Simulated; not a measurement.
Run report: Li, geometry relaxation

Li (P6₃/mmc, 4 atoms in the cell), computed with DFT PBE, scalar-relativistic, plane waves, PAW, no spin polarisation.

The structure was made by a generator, so it may or may not be a known phase. Figures and captions count atoms from 1; the log counts them from 0 in places.

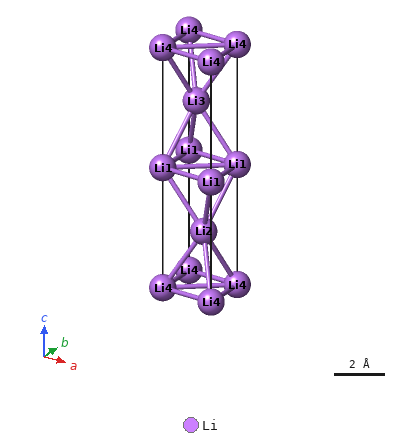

**Figure 1.** The structure as given in the input (ball-and-stick view of the cell of the calculation, seen slightly off an axis; atoms are numbered from 1 in the order of the input). An atom can appear more than once, as a periodic image. Near neighbours in the periodic cell (some may lie outside the picture): Li has 12 Li at 3.05 to 3.06 Å.

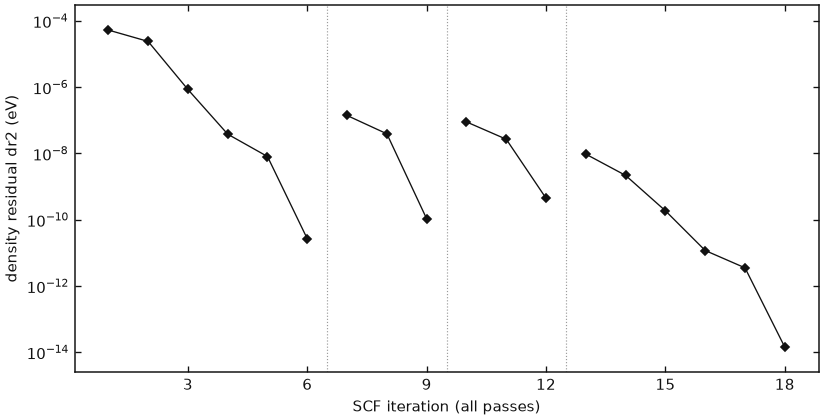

**Figure 2.** Convergence of the self-consistent field: density residual dr2 against the SCF iteration. The dotted lines part the SCF passes of the relaxation: geometry steps, rejected trials and re-solves on a re-selected basis. The passes take 6, 3, 3 and 6 iterations.

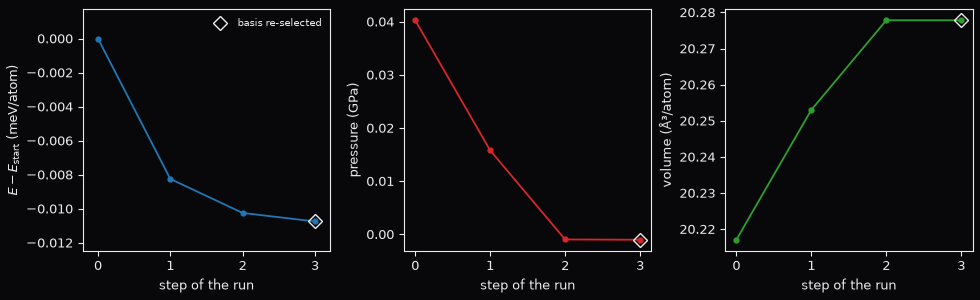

**Figure 3.** Progress of the relaxation, step by step (the first geometry is step 0 here and step 1 in the log). After 2 geometry steps the energy has fallen by next to nothing (0.0 meV per atom). All forces vanish by symmetry, so only the cell relaxes. The pressure goes from 0.04 to 0.00 GPa. No atom moves by more than 0.005 Å relative to the cell. A last SCF at the same geometry on a re-selected plane-wave basis shifts the energy by next to nothing (0.0 meV per atom).

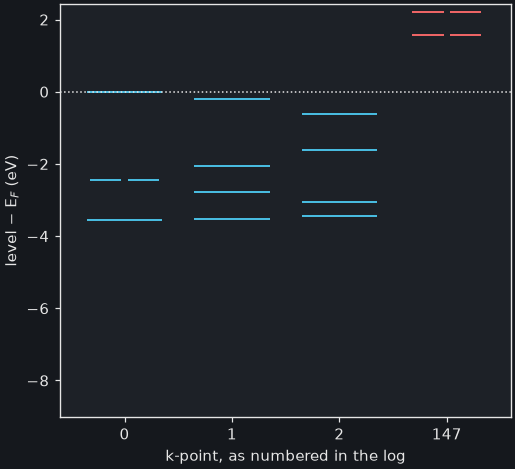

**Figure 4.** Kohn–Sham levels near the Fermi level (dotted) at the few k-points that the log prints; levels within 0.02 eV of each other stand side by side. The system is metallic on the full mesh.

The input that produced these results follows, with the program's output.

Input file
```yaml
crystal:
  lattice:
    - [3.0538670149, 0.0, 0.0]
    - [-1.5269335075, 2.6447264147, 0.0]
    - [0.0, 0.0, 10.0126027158]
  atoms:
    - { symbol: Li, position: [0.0, 0.0, 0.5] }
    - { symbol: Li, position: [0.6666666667, 0.3333333333, 0.25] }
    - { symbol: Li, position: [0.3333333333, 0.6666666667, 0.75] }
    - { symbol: Li, position: [0.0, 0.0, 0.0] }
basis:
  ecutwfc: 420
kpoints:
  mp_grid: { grid: [18, 18, 6] }
hamiltonian:
  xc: pbe
scf:
  occupations: { method: fermi_dirac, width: 0.15 }
output:
  forces: true
  stress: true
  eigenvalues: true
relax:
  adjacent_minimum: "off"
  f_tol: 0.001
  max_steps: 60
  cell: { stress_tol: 0.01 }
```

Command:
```bash
dft run input.yaml --threads 1 --pin off --max-ram 2560MiB --backend cpu --events-out ev --progress --plain --runs-dir out
```

Output
```
Engine: dft, aarch64-unknown-linux-gnu
Pseudopotentials: kind: paw
Pseudopotential: Li, paw, valence charge 3, recommended cutoff 420 eV (normal), Li.paw
Functional definition: PBE
  parameter kappa = 0.804
  parameter beta = 0.06672455060314922
  exchange = pbe_x(kappa = kappa, mu = beta*pi^2/3)
  correlation = pbe_c(beta = beta)
Crystal: 4 atoms, lattice volume = 80.868 Å³
Basis set: ecut = 420 eV, 1569 PW (Γ), exchange–correlation on 48×48×144 points (8 copies of the dense FFT grid, shifted against one another)
Bands: 10, of which v1, the nominal top of the filled ones, is band 6 counted from 1 (5 counted from 0)
Symmetry: 24 space group operations
Space group: P63/mmc (ITA 194), of the structure as read, at distance tolerance 4.3e-5 Å
k-points: 148 of 1944
Non-local potential: Li, projectors of the file, l = 0: 3, l = 1: 2, l = 2: 1
PAW form: soft (Blöchl's): semilocal exchange-correlation on the pseudo side does not see the compensation charge
PAW one-centre angular grid: Li, 110 points (default); XC on 64 Gauss nodes
Initial density: superposition of atomic densities (neutral atoms: chi_scale 0, normalization atom), corrected by the library's trained network
Initial wavefunctions: pseudopotential atomic-orbital guess
Functional: x = pbe(κ = 0.804, μ = 0.2195149727645171), c = pbe(β = 0.06672455060314922)
SCF iter   1: F=—  HF=-818.824632 eV  |F-HF|=—  |Δ(HF+E_count)|=         —  Δρ=1.74e-4  dr2=5.27e-5  ethr=1.77e-3  ⟨swp⟩=3.9  Hψ=7944  notcnv=0
preconditioner: auto → none  [metal: Δε(μ)=0.042 eV  Ē_g=4.093 eV  σ=0.150 eV  W_gap=0.07  n_scr=6 (ndim 8)  ℏωp=8.3 eV  f_vac=0.000  D(μ)=1.88/eV (n_scr^D=6)  sad-step TF]
SCF iter   2: F=—  HF=-818.824369 eV  |F-HF|=—  |Δ(HF+E_count)|=   2.63e-4  Δρ=1.14e-4  dr2=2.39e-5  ethr=4.39e-7  ⟨swp⟩=2.4  Hψ=3300  notcnv=0
SCF iter   3: F=—  HF=-818.824367 eV  |F-HF|=—  |Δ(HF+E_count)|=   2.03e-6  Δρ=2.54e-5  dr2=8.48e-7  ethr=2.00e-7  ⟨swp⟩=1.9  Hψ=1703  notcnv=0
iter 4 did not close the SCF: its close was put off for the readings that it lacked (scf_convergence_deferred on its scf_iter line)
SCF iter   4: F=-818.824366 eV  HF=-818.824366 eV  |F-HF|=4.99e-8  |Δ(HF+E_count)|=   5.00e-7  Δρ=7.77e-6  dr2=3.80e-8  ethr=7.06e-9  ⟨swp⟩=2.3  Hψ=2044  notcnv=0
iter 5 did not close the SCF: its close was put off for the readings that it lacked (scf_convergence_deferred on its scf_iter line)
SCF iter   5: F=-818.824366 eV  HF=-818.824366 eV  |F-HF|=5.78e-9  |Δ(HF+E_count)|=   3.87e-8  Δρ=1.79e-6  dr2=8.03e-9  ethr=3.17e-10  ⟨swp⟩=2.0  Hψ=2377  notcnv=0
SCF iter   6: F=-818.824366 eV  HF=-818.824366 eV  |F-HF|=6.56e-11  |Δ(HF+E_count)|=   2.71e-9  Δρ=3.20e-7  dr2=2.64e-11  ethr=6.69e-11  ⟨swp⟩=1.3  Hψ=3831  notcnv=0
SCF 1 converged in 6 iterations: F = -818.824366 eV  dr2 = 2.64e-11
  greatest PAW one-centre occupation: 1.000 electrons in one spin orbital (limit 2), on the Li atom at site 2 (counted from 0), in its partial waves of l = 0
relax step   1: F+E_penalty+E_count = -818.82436644 eV  Δ(F+E_penalty+E_count) = +0.000e0 eV  max|allowed force component| = 2.082e-17 eV/Å  Δτ_max = 0.0000 Å  P = +0.040 GPa  Ω = 80.868 Å³  (6 SCF iters, dr2 threshold 1.00e-7 eV, accepted)
Crystal: 4 atoms, lattice volume = 81.012 Å³
Initial density: handed on by an earlier stage of this run
Initial wavefunctions: those handed on with the density
iter 1 solved again at ethr=1.34e-9 eV; its pass at ethr=3.10e-3 eV (dr2=1.60e-7 eV) is discarded
SCF iter   1: F=—  HF=-818.824403 eV  |F-HF|=—  |Δ(HF+E_count)|=         —  Δρ=1.16e-5  dr2=1.39e-7  ethr=1.34e-9  ⟨swp⟩=2.0  Hψ=11236  notcnv=0
preconditioner: auto → none  [metal: Δε(μ)=0.008 eV  Ē_g=4.089 eV  σ=0.150 eV  W_gap=0.01  n_scr=6 (ndim 8)  ℏωp=8.3 eV  f_vac=0.000  D(μ)=1.88/eV (n_scr^D=6)]
SCF iter   2: F=—  HF=-818.824399 eV  |F-HF|=—  |Δ(HF+E_count)|=   4.06e-6  Δρ=6.18e-6  dr2=3.89e-8  ethr=1.16e-9  ⟨swp⟩=2.0  Hψ=2424  notcnv=0
SCF iter   3: F=-818.824399 eV  HF=-818.824399 eV  |F-HF|=7.08e-11  |Δ(HF+E_count)|=   4.69e-8  Δρ=3.56e-7  dr2=1.06e-10  ethr=6.10e-11  ⟨swp⟩=2.0  Hψ=5381  notcnv=0
SCF 2 converged in 3 iterations: F = -818.824399 eV  dr2 = 1.06e-10
relax step   2: F+E_penalty+E_count = -818.82439903 eV  Δ(F+E_penalty+E_count) = -3.259e-5 eV  max|allowed force component| = 1.330e-17 eV/Å  Δτ_max = 0.0000 Å  P = +0.016 GPa  Ω = 81.012 Å³  energy of the carried Pulay correction = -9.416e-7 eV  (3 SCF iters, dr2 threshold 7.32e-9 eV, accepted)
Crystal: 4 atoms, lattice volume = 81.111 Å³
iter 1 solved again at ethr=9.07e-10 eV; its pass at ethr=3.10e-3 eV (dr2=1.09e-7 eV) is discarded
SCF iter   1: F=—  HF=-818.824410 eV  |F-HF|=—  |Δ(HF+E_count)|=         —  Δρ=9.13e-6  dr2=8.90e-8  ethr=9.07e-10  ⟨swp⟩=2.1  Hψ=11282  notcnv=0
preconditioner: auto → none  [metal: Δε(μ)=0.012 eV  Ē_g=4.087 eV  σ=0.150 eV  W_gap=0.02  n_scr=6 (ndim 8)  ℏωp=8.2 eV  f_vac=0.000  D(μ)=1.88/eV (n_scr^D=6)]
SCF iter   2: F=—  HF=-818.824407 eV  |F-HF|=—  |Δ(HF+E_count)|=   3.57e-6  Δρ=5.01e-6  dr2=2.67e-8  ethr=7.42e-10  ⟨swp⟩=2.0  Hψ=2453  notcnv=0
SCF iter   3: F=-818.824407 eV  HF=-818.824407 eV  |F-HF|=8.99e-11  |Δ(HF+E_count)|=   1.79e-8  Δρ=4.84e-7  dr2=4.42e-10  ethr=1.16e-11  ⟨swp⟩=1.9  Hψ=5003  notcnv=0
SCF 3 converged in 3 iterations: F = -818.824407 eV  dr2 = 4.42e-10
relax step   3: F+E_penalty+E_count = -818.82440686 eV  Δ(F+E_penalty+E_count) = -7.829e-6 eV  max|allowed force component| = 9.830e-18 eV/Å  Δτ_max = 0.0000 Å  P = -0.001 GPa  Ω = 81.111 Å³  energy of the carried Pulay correction = -1.597e-6 eV  (3 SCF iters, dr2 threshold 1.40e-9 eV, accepted)
Initial wavefunctions: pseudopotential atomic-orbital guess (no wavefunctions were taken with the density)
iter 1 solved again at ethr=4.32e-10 eV; its pass at ethr=3.10e-3 eV (dr2=5.19e-8 eV) is discarded
SCF iter   1: F=—  HF=-818.824410 eV  |F-HF|=—  |Δ(HF+E_count)|=         —  Δρ=2.26e-5  dr2=9.48e-9  ethr=4.32e-10  ⟨swp⟩=3.2  Hψ=12820  notcnv=0
SCF iter   2: F=—  HF=-818.824408 eV  |F-HF|=—  |Δ(HF+E_count)|=   1.97e-6  Δρ=1.13e-5  dr2=2.16e-9  ethr=7.90e-11  ⟨swp⟩=2.0  Hψ=2569  notcnv=0
SCF iter   3: F=—  HF=-818.824409 eV  |F-HF|=—  |Δ(HF+E_count)|=   4.82e-7  Δρ=1.23e-6  dr2=1.85e-10  ethr=1.80e-11  ⟨swp⟩=2.9  Hψ=2679  notcnv=0
SCF iter   4: F=—  HF=-818.824409 eV  |F-HF|=—  |Δ(HF+E_count)|=   5.55e-9  Δρ=1.25e-7  dr2=1.17e-11  ethr=1.54e-12  ⟨swp⟩=2.0  Hψ=1768  notcnv=0
SCF iter   5: F=—  HF=-818.824409 eV  |F-HF|=—  |Δ(HF+E_count)|=  1.43e-11  Δρ=7.66e-8  dr2=3.51e-12  ethr=1.00e-12  ⟨swp⟩=3.9  Hψ=4679  notcnv=0
SCF iter   6: F=-818.824409 eV  HF=-818.824409 eV  |F-HF|=2.27e-13  |Δ(HF+E_count)|=  6.82e-12  Δρ=6.59e-9  dr2=1.42e-14  ethr=1.00e-12  ⟨swp⟩=4.0  Hψ=4971  notcnv=0
SCF 4 converged in 6 iterations: F = -818.824409 eV  dr2 = 1.42e-14
relax step   4: F+E_penalty+E_count = -818.82440859 eV  Δ(F+E_penalty+E_count) = -1.734e-6 eV  max|allowed force component| = 7.228e-18 eV/Å  Δτ_max = 0.0000 Å  P = -0.001 GPa  Ω = 81.111 Å³  stress off target by 3.54e-3 GPa  SCF on the basis re-selected at this cell (its energy is not comparable with the rows above)  (6 SCF iters)
basis re-selected at this cell: Δ(F+E_penalty+E_count) = -1.734e-6 eV, ΔP = -0.000 GPa vs the last step (what re-selecting the basis moved, of the pressure what is left beyond the Pulay correction that the steps carried, after the strain that the cell walked since its last selection, with what the two solves' SCF thresholds leave and, on support functions, any second-order correction that the steps lacked; it is no measure of the basis error at this ecutwfc). This SCF's stress stands 3.54e-3 GPa from its target on what of the cell is left free (relax.cell.stress_tol is 1.00e-2 GPa) and its largest allowed force component is 7.23e-18 eV/Å (relax.f_tol is 1.00e-3 eV/Å): within both
SCF converged after 6 iterations
Free energy (F): -818.824409 eV
Harris-Foulkes:  -818.824409 eV  (|F-HF|=2.27e-13)
Internal energy: -818.686238 eV  (E = F + TS)
E sigma→0 (E₀):  -818.755323 eV
Entropy (-TS):   -0.138171 eV (-34.543 meV/atom)
Fermi energy:    1.009093 eV
--- Per-component energies (eV) ---
  E_band       = -365.226094
  E_kinetic    = 84.880932
  E_local      = -528.749660  (includes V_loc(G=0)·N_el)
  E_nonlocal   = -132.984641
  E_hartree    = 157.010258
  E_xc         = -40.271964
  E_vxc        = -51.840458  (∫ρ·V_xc dr)
  E_paw        = -84.046419  (= ΣΔE_a)
  E_vpaw       = -50.552813  (= ΣTr[D̂ρ^β])
  E_aug_tail   = 0.000030  (compensation charges beyond the density's cutoff)
  E_ewald      = -274.524773
  E_smearing   = -0.138171  (= −TS)
  E_closure    = 0.000000  (closes the sum)
  Σ components = -818.824409   (vs F -818.824409, Δ=0.00e0)
--- Forces (eV/Å), atoms counted from 1 ---
  atom   1  Li    -0.00000000     0.00000000    -0.00000000
  atom   2  Li     0.00000000     0.00000000     0.00000000
  atom   3  Li     0.00000000    -0.00000000    -0.00000000
  atom   4  Li     0.00000000     0.00000000     0.00000000
  max |Σ_I F_I| component: 5.78e-18 eV/Å
--- Stress (GPa, compression-positive) ---
        0.000228       0.000000      -0.000000
        0.000000       0.000228       0.000000
       -0.000000       0.000000      -0.003543
  P = ⅓ Tr σ = -0.0010 GPa (-0.010 kbar)
--- Band table (eV; the first three rows and the last of 148) ---
  k-point 0: bands = ["-45.4941", "-45.4858", "-45.4844", "-45.4762", "-2.5513", "-1.4383", "-1.4380", "0.9949", "3.9104", "8.9545"]
  k-point 1: bands = ["-45.4938", "-45.4875", "-45.4827", "-45.4765", "-2.5203", "-1.7769", "-1.0417", "0.8113", "4.1681", "7.7751"]
  k-point 2: bands = ["-45.4929", "-45.4896", "-45.4806", "-45.4773", "-2.4273", "-2.0553", "-0.5934", "0.3883", "4.8129", "6.6748"]
  k-point 147: bands = ["-45.4723", "-45.4723", "-45.4710", "-45.4710", "2.5811", "2.5811", "3.2223", "3.2223", "3.4898", "3.4898"]
--- Relaxed structure (3 steps of the walk, 3 accepted, 1 SCFs on fresh bases) ---
  F+E_penalty+E_count = -818.82440859 eV   max|allowed force component| = 7.228e-18 eV/Å   (the final SCF, on the basis selected at the relaxed cell)
  cell:  # Å, volume = 81.1113 Å³
    - [3.0585656621110893, 2.891202431352931e-11, 8.276343723242998e-20]
    - [-1.529282831080583, 2.648795562516519, -4.138171861689016e-20]
    - [2.7135347163334294e-19, 8.918493762197303e-33, 10.011862240831395]
  atoms:
    - { symbol: Li, position: [-4.81482486096809e-35, 1.782610096719672e-35, 0.5] }
    - { symbol: Li, position: [0.666666666666667, 0.33333333333333337, 0.25] }
    - { symbol: Li, position: [0.3333333333333334, 0.6666666666666669, 0.75] }
    - { symbol: Li, position: [-1.0073904575900547e-34, -1.858465845340694e-35, 7.513694549560815e-38] }
```

Trajectory as extended XYZ (Å, eV, eV/Å), 4 frames, from step=1 to step=4
```
4
Lattice="3.0539 0.0000 0.0000 -1.5269 2.6447 0.0000 0.0000 0.0000 10.0126" Properties=species:S:1:pos:R:3:forces:R:3 step=1 energy=-818.82437 pressure_GPa=0.04
Li    0.0000    0.0000    5.0063    0.0000   0.0000   0.0000
Li    1.5269    0.8816    2.5032    0.0000   0.0000   0.0000
Li    0.0000    1.7632    7.5095    0.0000   0.0000   0.0000
Li    0.0000    0.0000    0.0000    0.0000   0.0000   0.0000
4
Lattice="3.0565 0.0000 0.0000 -1.5282 2.6470 0.0000 0.0000 0.0000 10.0134" Properties=species:S:1:pos:R:3:forces:R:3 step=2 energy=-818.82440 pressure_GPa=0.02
Li    0.0000    0.0000    5.0067    0.0000   0.0000   0.0000
Li    1.5282    0.8823    2.5034    0.0000   0.0000   0.0000
Li    0.0000    1.7646    7.5101    0.0000   0.0000   0.0000
Li    0.0000    0.0000    0.0000    0.0000   0.0000   0.0000
4
Lattice="3.0586 0.0000 0.0000 -1.5293 2.6488 0.0000 0.0000 0.0000 10.0119" Properties=species:S:1:pos:R:3:forces:R:3 step=3 energy=-818.82441 pressure_GPa=-0.00
Li    0.0000    0.0000    5.0059    0.0000   0.0000   0.0000
Li    1.5293    0.8829    2.5030    0.0000   0.0000   0.0000
Li    0.0000    1.7659    7.5089    0.0000   0.0000   0.0000
Li    0.0000    0.0000    0.0000    0.0000   0.0000   0.0000
4
Lattice="3.0586 0.0000 0.0000 -1.5293 2.6488 0.0000 0.0000 0.0000 10.0119" Properties=species:S:1:pos:R:3:forces:R:3 step=4 energy=-818.82441 pressure_GPa=-0.00
Li    0.0000    0.0000    5.0059    0.0000   0.0000   0.0000
Li    1.5293    0.8829    2.5030    0.0000   0.0000   0.0000
Li    0.0000    1.7659    7.5089    0.0000   0.0000   0.0000
Li    0.0000    0.0000    0.0000    0.0000   0.0000   0.0000
```

Results in brief

| quantity | value |
| --- | --- |
| outcome | converged |
| space group (tolerance 0.01 Å) | P6₃/mmc (194) |
| electrons treated | 12 |
| free energy | −818.8244 eV |
| Fermi energy | 1.009 eV |
| gap on the k-point mesh | none (metallic) |
| pressure | 0.00 GPa |
| final volume | 81.11 Å³ |
| largest force (length of the vector) at the end | under 0.001 eV/Å |
| final cell | a = 3.059 Å, b = 3.059 Å, c = 10.012 Å, α = 90.00°, β = 90.00°, γ = 120.00° |
| hardware | 1 thread of Arm Neoverse N1, 60 GiB of memory available, shared host |
| wall time | 51 s |
| peak memory | 0.4 GiB |
